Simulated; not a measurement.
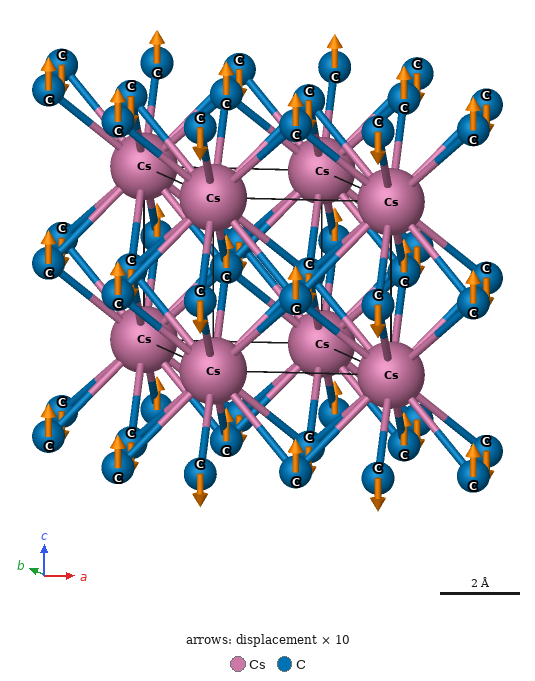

This is a relaxation of solid CsC2 (a generated structure, set up in P-3m1) (coarse preliminary run). The starting structure is drawn; orange arrows show the displacements (the part carried along by the change of the cell is left out), 10 times their true length.

The picture is a ball-and-stick view of the cell of the calculation, seen slightly off an axis.

Computed with DFT PBE, scalar-relativistic, plane waves, PAW. Set-up: plane-wave cutoff 420 eV; k-point mesh 6 × 6 × 4; occupations gaussian; smearing width 0.1 eV; collinear spin; cell and atoms relaxed; force threshold 0.04 eV/Å; at most 70 steps.

### Which element moves most?

Carbon: up to 0.086 Å, against 0.000 Å for caesium.

### Describe the change and its energy.

Over 10 accepted moves (13 points after the start) the energy falls by 1656 meV per atom. The largest force component goes from 0.3 to 0.00025 eV/Å. The pressure goes from −5.89 to 0.14 GPa. The line search rejected the trial step at point 9 of the run, counted from 0. The SCF was repeated twice at an unchanged geometry on a basis and grid sized afresh for the cell, which shifted the energy by 11.0 meV per atom at most. The largest moves relative to the cell, 0.086 Å, are those of C atoms. Cs stays in place. The volume changes by −48.2 %, with a = b 4.536 → 2.946 Å (−35.0 %), c 4.466 → 5.483 Å (+22.8 %). Some distances before and after: Cs–Cs 4.536 → 2.946 Å, C–C 2.623 → 1.701 Å, C–Cs 3.487 → 3.226 Å, C–Cs 3.396 → 3.226 Å. Bond angles that change, for instance: Cs–C–Cs 80.9° → 116.4°, Cs–C–Cs 135.2° → 149.4°. The space group (tolerance 0.01 Å) goes from P-3m1 (No. 164) to P6/mmm (No. 191). The program noted that the starting moments weren't kept. The run may lie on a higher electronic state than the lowest, so the end point isn't shown to be the ground-state structure. Cost: 3.1 min on 1 thread of Arm Neoverse N1, with other jobs on the host, peak memory 0.41 GiB.
